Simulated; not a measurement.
**Single-point calculation, with input and output: Sc3Al2N5 (charge −6)**

The run: single-point calculation of Sc3Al2N5 (10 atoms in the cell, total charge −6). Method and program: DFT, PBE, plane waves, PAW, no spin polarisation.

The structure was made by a generator, so it may or may not be a known phase. Some settings of this run were made unusual or wrong on purpose.

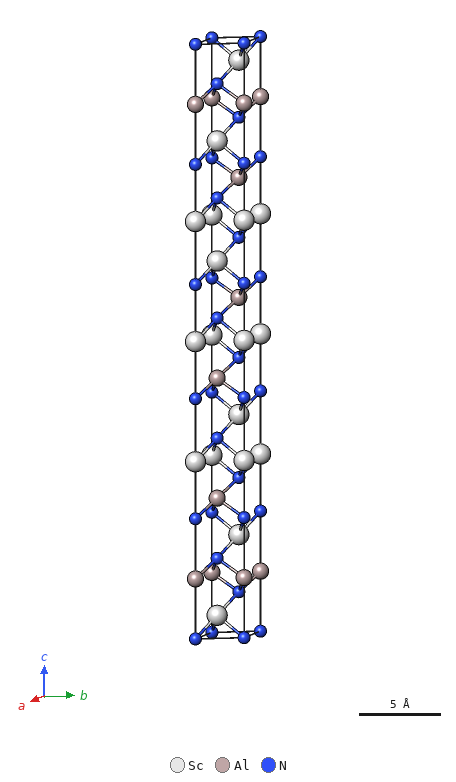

**Figure 1.** The structure (ball-and-stick view of the cell 3 times as large as that of the calculation, set on its symmetry axes, seen slightly off an axis). An atom can appear more than once, as a periodic image.

### The input
```yaml
crystal:
  lattice:
    - [1.5417607285, 0.8901359716, 12.4816965053]
    - [-1.5417607285, 0.8901359716, 12.4816965053]
    - [0.0, -1.7802719432, 12.4816965053]
  atoms:
    - { symbol: Sc, position: [0.2979682525, 0.2979682525, 0.2979682525] }
    - { symbol: Sc, position: [0.5, 0.5, 0.5] }
    - { symbol: Sc, position: [0.7020317475, 0.7020317475, 0.7020317475] }
    - { symbol: Al, position: [0.899045926, 0.899045926, 0.899045926] }
    - { symbol: Al, position: [0.100954074, 0.100954074, 0.100954074] }
    - { symbol: "N", position: [0.5960284347, 0.5960284347, 0.5960284347] }
    - { symbol: "N", position: [0.2019947539, 0.2019947539, 0.2019947539] }
    - { symbol: "N", position: [0.7980052461, 0.7980052461, 0.7980052461] }
    - { symbol: "N", position: [0.4039715653, 0.4039715653, 0.4039715653] }
    - { symbol: "N", position: [0.0, 0.0, 0.0] }
basis:
  ecutwfc: 420
kpoints:
  mp_grid: { grid: [12, 12, 12] }
hamiltonian:
  xc: pbe
scf:
  occupations: { method: gaussian, width: 0.02 }
  max_iter: 80
output:
  forces: true
  eigenvalues: true
  stress: true
total_charge: -6
```

Machine: 4 threads of Intel Xeon @ 2.50GHz (Skylake/Cascade Lake), 189 GiB of memory available, shared host.

Launch command:
```bash
dft run input.yaml --threads 4 --pin off --max-ram 8192MiB --backend cpu --events-out ev --progress --plain --runs-dir out
```

### The program's output
```
basis.fft_grid_basis auto: the FFT boxes are laid along the combinations [[1, 0, -1], [0, 1, -1], [0, 0, 1]] of the cell's own vectors, 3.084, 3.084 and 12.608 Å long. The dense box has 24×24×90 points. Along the cell's own vectors, as sized, it would have 90×90×90, 14.06 times as many. Of the 12 symmetry operations that the crystal satisfies within crystal.symmetry.tolerance (time reversal apart; of a slab, those that keep its plane) the dense box along the cell's own vectors carries 12, and the one as laid loses 8 of those. basis.fft_grid_basis: typed keeps the cell's own vectors: state it where this run's energies or levels are differenced outside the engine with another run's, or held beside a run that keeps those vectors.
Engine: dft, x86_64-unknown-linux-gnu
Pseudopotentials: kind: paw
Pseudopotential: Sc, paw, valence charge 11, recommended cutoff 420 eV (normal), Sc.paw
Pseudopotential: Al, paw, valence charge 3, recommended cutoff 420 eV (normal), Al.paw
Pseudopotential: N, paw, valence charge 5, recommended cutoff 420 eV (normal), N.paw
Functional definition: PBE
  parameter kappa = 0.804
  parameter beta = 0.06672455060314922
  exchange = pbe_x(kappa = kappa, mu = beta*pi^2/3)
  correlation = pbe_c(beta = beta)
Crystal: 10 atoms, lattice volume = 102.778 Å³
Basis set: ecut = 420 eV, 1997 PW (Γ), FFT grids on a1−a3, a2−a3, a3, exchange–correlation on 48×48×180 points (8 copies of the dense FFT grid, shifted against one another)
Bands: 45, of which v1, the nominal top of the filled ones, is band 35 counted from 1 (34 counted from 0)
Symmetry: 12 space group operations
Space group: R-3m (ITA 166), of the structure as read, at distance tolerance 4.7e-5 Å
k-points: 189 of 1728
Non-local potential: Sc, projectors of the file, l = 0: 3, l = 1: 2, l = 2: 3, l = 3: 1
Non-local potential: Al, projectors of the file, l = 0: 2, l = 1: 2, l = 2: 1
Non-local potential: N, projectors of the file, l = 0: 2, l = 1: 2, l = 2: 1
PAW form: soft (Blöchl's): semilocal exchange-correlation on the pseudo side does not see the compensation charge
PAW one-centre angular grid: Sc, 590 points (default); XC on 64 Gauss nodes
PAW one-centre angular grid: Al, 110 points (default); XC on 64 Gauss nodes
PAW one-centre angular grid: N, 110 points (default); XC on 64 Gauss nodes
Initial density: superposition of atomic densities (neutral atoms scaled as one to the charged cell's electrons: chi_scale 0, normalization atom), corrected by the library's trained network
Initial wavefunctions: pseudopotential atomic-orbital guess
Functional: x = pbe(κ = 0.804, μ = 0.2195149727645171), c = pbe(β = 0.06672455060314922)
SCF iter   1: F=—  HF=-9357.938925 eV  |F-HF|=—  |Δ(HF+E_count)|=         —  Δρ=2.26e-1  dr2=5.50e2  ethr=1.77e-3  ⟨swp⟩=10.5  Hψ=45105  notcnv=0  defer=18
preconditioner: auto → Kerker (q_TF=auto, 2.559 Å⁻¹)  [metal: Δε(μ)=0.002 eV  Ē_g=13.842 eV  σ=0.020 eV  W_gap=0.04  n_scr=34 (ndim 8)  ℏωp=27.9 eV  f_vac=0.000  D(μ)=5.30/eV (n_scr^D=60)]
SCF iter   2: F=—  HF=-9338.911642 eV  |F-HF|=—  |Δ(HF+E_count)|=    1.90e1  Δρ=1.12e-1  dr2=1.92e2  ethr=1.77e-3  ⟨swp⟩=4.0  Hψ=20037  notcnv=0  defer=645
SCF iter   3: F=—  HF=-9330.238327 eV  |F-HF|=—  |Δ(HF+E_count)|=    8.67e0  Δρ=7.24e-2  dr2=1.90e1  ethr=1.77e-3  ⟨swp⟩=10.3  Hψ=38863  notcnv=0  defer=679
SCF iter   4: F=—  HF=-9328.607874 eV  |F-HF|=—  |Δ(HF+E_count)|=    1.63e0  Δρ=3.07e-2  dr2=4.52e0  ethr=1.77e-3  ⟨swp⟩=5.5  Hψ=19035  notcnv=0  defer=705
SCF iter   5: F=—  HF=-9328.018639 eV  |F-HF|=—  |Δ(HF+E_count)|=   5.89e-1  Δρ=9.68e-3  dr2=4.95e-1  ethr=1.77e-3  ⟨swp⟩=4.7  Hψ=17038  notcnv=0  defer=662
SCF iter   6: F=—  HF=-9327.942963 eV  |F-HF|=—  |Δ(HF+E_count)|=   7.57e-2  Δρ=3.47e-3  dr2=5.60e-2  ethr=7.08e-4  ⟨swp⟩=2.9  Hψ=12800  notcnv=0  defer=643
SCF iter   7: F=—  HF=-9327.934986 eV  |F-HF|=—  |Δ(HF+E_count)|=   7.98e-3  Δρ=8.05e-4  dr2=1.28e-3  ethr=8.00e-5  ⟨swp⟩=5.4  Hψ=15052  notcnv=0  defer=710
SCF iter   8: F=—  HF=-9327.934768 eV  |F-HF|=—  |Δ(HF+E_count)|=   2.18e-4  Δρ=2.22e-4  dr2=1.10e-4  ethr=1.83e-6  ⟨swp⟩=3.1  Hψ=14244  notcnv=0  defer=680
SCF iter   9: F=—  HF=-9327.934748 eV  |F-HF|=—  |Δ(HF+E_count)|=   2.04e-5  Δρ=4.09e-5  dr2=2.85e-6  ethr=1.57e-7  ⟨swp⟩=2.4  Hψ=11828  notcnv=0  defer=666
SCF iter  10: F=—  HF=-9327.934778 eV  |F-HF|=—  |Δ(HF+E_count)|=   3.03e-5  Δρ=1.15e-5  dr2=1.48e-7  ethr=4.08e-9  ⟨swp⟩=3.0  Hψ=13287  notcnv=0  defer=658
SCF iter  11: F=-9327.934778 eV  HF=-9327.934778 eV  |F-HF|=6.05e-9  |Δ(HF+E_count)|=   1.53e-8  Δρ=2.74e-6  dr2=9.89e-9  ethr=1.43e-10  ⟨swp⟩=16.7  Hψ=49927  notcnv=0
SCF 1 converged in 11 iterations: F = -9327.934778 eV  dr2 = 9.89e-9
  greatest PAW one-centre occupation: 1.001 electrons in one spin orbital (limit 2), on the Sc atom at site 1 (counted from 0), in its partial waves of l = 1
```

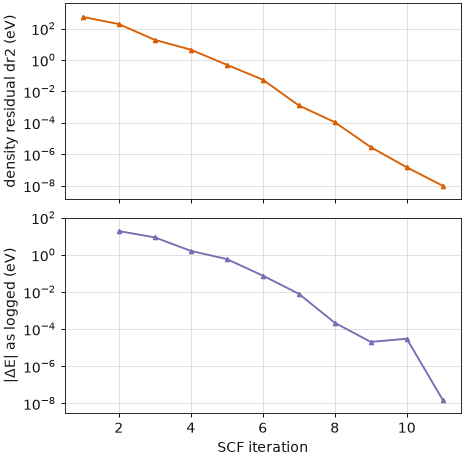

**Figure 2.** Convergence of the self-consistent field: density residual dr2 and size of the energy change against the SCF iteration. The residual falls at every step.

```
SCF converged after 11 iterations
Free energy (F): -9327.934778 eV
Harris-Foulkes:  -9327.934778 eV  (|F-HF|=6.05e-9)
Internal energy: -9327.934128 eV  (E = F + TS)
E sigma→0 (E₀):  -9327.934453 eV
Entropy (-TS):   -0.000650 eV (-0.065 meV/atom)
Fermi energy:    16.176189 eV
--- Per-component energies (eV) ---
  E_band       = -104.259404
  E_kinetic    = 1636.861048
  E_local      = -3351.657759  (includes V_loc(G=0)·N_el)
  E_nonlocal   = 531.124668
  E_hartree    = 1242.224393
  E_xc         = -768.784621
  E_vxc        = -927.719124  (∫ρ·V_xc dr)
  E_paw        = -4456.909069  (= ΣΔE_a)
  E_vpaw       = -477.315492  (= ΣTr[D̂ρ^β])
  E_aug_tail   = 0.000512  (compensation charges beyond the density's cutoff)
  E_ewald      = -4160.793300
  E_smearing   = -0.000650  (= −TS)
  E_closure    = -0.000000  (closes the sum)
  E_deformation_potential = -133.706388  (in the stress; not in F)
  Σ components = -9327.934778   (vs F -9327.934778, Δ=0.00e0)
--- Forces (eV/Å), atoms counted from 1 ---
  atom   1  Sc     0.00000000     0.00000000     2.16173220
  atom   2  Sc    -0.00000000     0.00000000     0.00000000
  atom   3  Sc     0.00000000    -0.00000000    -2.16173220
  atom   4  Al     0.00000000    -0.00000000    -0.16093383
  atom   5  Al     0.00000000     0.00000000     0.16093383
  atom   6  N      0.00000000    -0.00000000    -3.42473444
  atom   7  N      0.00000000     0.00000000     3.69037411
  atom   8  N      0.00000000    -0.00000000    -3.69037411
  atom   9  N      0.00000000     0.00000000     3.42473444
  atom  10  N      0.00000000     0.00000000     0.00000000
  max |Σ_I F_I| component: 1.33e-15 eV/Å
--- Stress (GPa, compression-positive) ---
      -63.924879       0.000000       0.000000
        0.000000     -63.924879      -0.000000
        0.000000      -0.000000     -49.466794
  P = ⅓ Tr σ = -59.1055 GPa (-591.055 kbar)
--- Band table (eV; the first three rows and the last of 189) ---
  k-point 0: bands = ["-34.0349", "-33.9797", "-33.8028", "-13.2442", "-12.9263", "-12.8014", "-12.4726", "-12.4726", "-12.4475", "-12.4475", "-12.2805", "-12.2805", "-4.4609", "-4.0065", "-2.5000", "-1.7229", "-0.4591", "5.7572", "6.2958", "9.2549", "9.3421", "9.4392", "9.4392", "9.6237", "9.6237", "10.1067", "10.1067", "10.6822", "10.6822", "11.7154", "11.7353", "11.7353", "15.0979", "15.4331", "15.7940", "16.0683", "16.0683", "16.1878", "16.5105", "16.5105", "16.6407", "17.1884", "17.1884", "17.4996", "17.8609"]
  k-point 1: bands = ["-34.0269", "-33.9734", "-33.7954", "-13.2223", "-12.9079", "-12.7995", "-12.5255", "-12.5040", "-12.4876", "-12.4549", "-12.3431", "-12.2921", "-4.3482", "-3.9272", "-2.4055", "-1.7031", "-0.4422", "5.8246", "6.3378", "8.8978", "9.1320", "9.2518", "9.3600", "9.3694", "9.5862", "10.0727", "10.2271", "10.3430", "10.6031", "11.3250", "11.5476", "11.6284", "15.2794", "15.5928", "15.7321", "16.1262", "16.2467", "16.3147", "16.5491", "16.6569", "16.7027", "16.8802", "17.3112", "17.7964", "17.9677"]
  k-point 2: bands = ["-34.0047", "-33.9562", "-33.7751", "-13.1624", "-12.8590", "-12.8164", "-12.6708", "-12.6261", "-12.5256", "-12.5095", "-12.4778", "-12.3237", "-4.0282", "-3.6969", "-2.1579", "-1.6505", "-0.3942", "5.9963", "6.3562", "8.1368", "8.3712", "8.6253", "9.0144", "9.1896", "9.4068", "9.7391", "10.0292", "10.3262", "10.4119", "10.6937", "11.1028", "11.4082", "14.8614", "15.4621", "15.9450", "16.1521", "16.5025", "16.6685", "16.7260", "17.0629", "17.0790", "17.2908", "17.6796", "18.1841", "18.2113"]
  k-point 188: bands = ["-34.0349", "-33.9797", "-33.8028", "-13.2448", "-12.9239", "-12.8032", "-12.4726", "-12.4726", "-12.4475", "-12.4475", "-12.2805", "-12.2805", "-4.4154", "-4.0863", "-2.3209", "-1.9123", "-0.4081", "5.5035", "6.8287", "8.1928", "9.3857", "9.3857", "9.8376", "9.8376", "9.8909", "9.8909", "10.7543", "10.7543", "10.7566", "10.9935", "11.7169", "11.7169", "15.2339", "15.3441", "16.0768", "16.1043", "16.1043", "16.2728", "16.4927", "16.4927", "16.6872", "16.7688", "17.1602", "17.1602", "17.8550"]
```

### What the run reported

```json
{"quantity": "outcome", "value": "converged"}
{"quantity": "space group (tolerance 0.01 Å)", "value": "R-3m (166)"}
{"quantity": "electrons treated", "value": "70"}
{"quantity": "free energy", "value": "−9327.9348 eV"}
{"quantity": "Fermi energy", "value": "16.176 eV"}
{"quantity": "gap on the k-point mesh", "value": "none (metallic)"}
{"quantity": "pressure", "value": "−59.11 GPa"}
{"quantity": "largest force (length of the vector)", "value": "3.690 eV/Å"}
{"quantity": "wall time", "value": "47 s (CPU time 3 min)"}
{"quantity": "peak memory", "value": "0.91 GiB"}
```

### What went wrong

A setting was made wrong on purpose: a charge that the system can't hold (`total_charge`). The cell cannot bind or give up so many electrons; the background charge dominates. The run converged all the same; its numbers are those of the faulty input and shouldn't be used. The cell is charged and computed with a neutralising background, so its energy and pressure depend on the cell and aren't those of a real crystal.
